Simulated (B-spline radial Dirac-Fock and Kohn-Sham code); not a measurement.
Hassium (Z = 108). Method: a Dirac–Hartree–Slater potential of the neutral atom, no hole, surface-current nucleus (computed with a B-spline radial atomic code).

Before looking at the plot, say what to expect. Its caption: Internal conversion coefficients by shell for magnetic multipoles at a transition energy of 1790 keV (K and L shells).

The shells shown sum to 0.0288 (M1), 0.0650 (M2), 0.0961 (M3), 0.136 (M4), 0.191 (M5). The largest bar is K for M1, K for M2, K for M3, K for M4, K for M5.

The result:

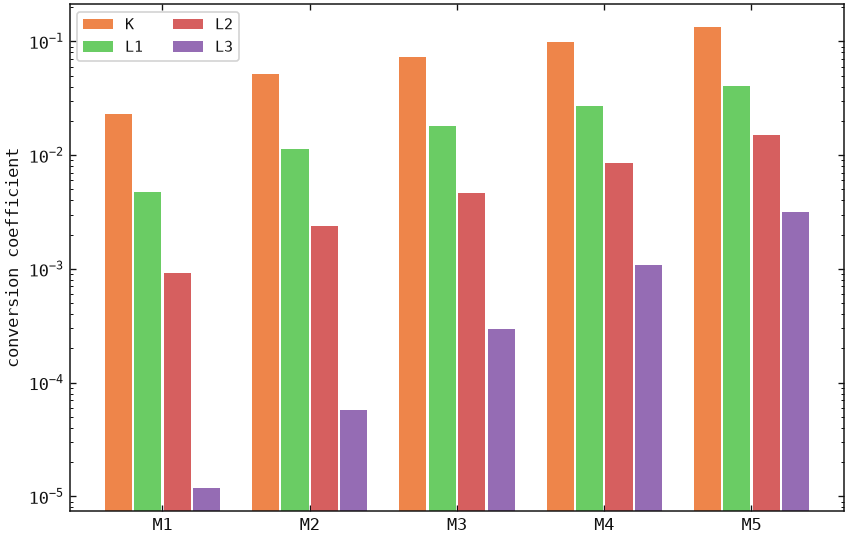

The calculation behind this took 7.7 s on one thread of AMD EPYC 9R45 (Zen 5). The host was shared with other jobs, which can slow a run.
